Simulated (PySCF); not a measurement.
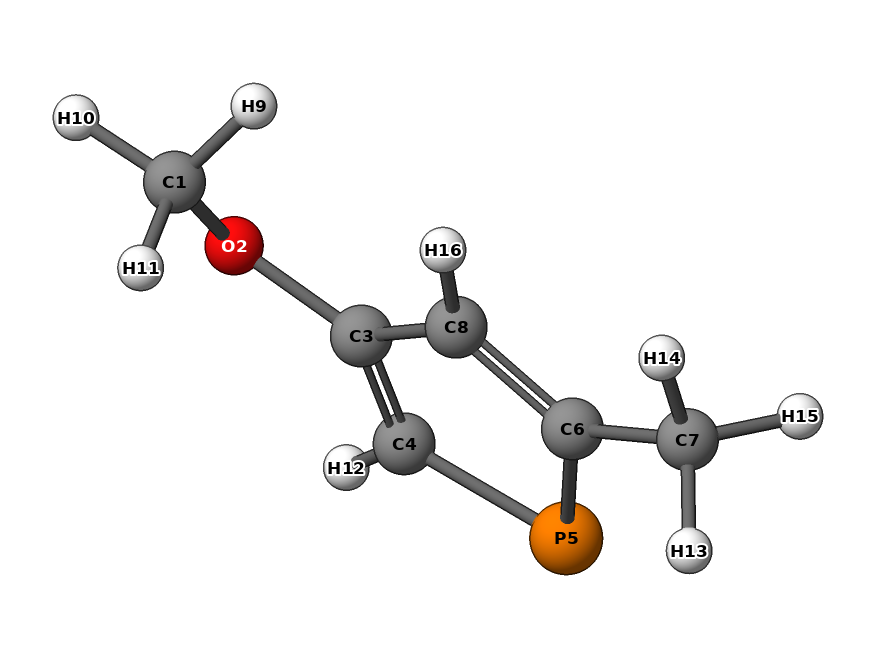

The questions are on isotropic NMR shieldings of the H atoms. The species has charge −1 and is a spin singlet. Geometry: an image of a reaction path computed with GFN2-xTB, not a minimum. Properties computed with GIAO PBE0/pcSseg-1 NMR shielding, non-relativistic, gas phase (PySCF 2.14.0).

**Which H atom is the most shielded (lowest chemical shift)?**

H14 (29.73 ppm).

**Which H atom is the least shielded (highest chemical shift)?**

H16 (25.65 ppm).

**How wide is the range of H shifts?**

4.08 ppm.

Give the isotropic NMR shieldings of the H atoms atom by atom.

```
atom  σ (ppm)
  H9    27.68
 H10    28.17
 H11    28.23
 H12    25.71
 H13    28.78
 H14    29.73
 H15    28.79
 H16    25.65
```

Cost: the PBE0/pcSseg-1 NMR shielding run behind this (16 atoms in its input) took 27 s of wall time on one thread of Intel Xeon Platinum 8488C, with a peak memory of 0.85 GiB. The host was shared, so the time is rough.
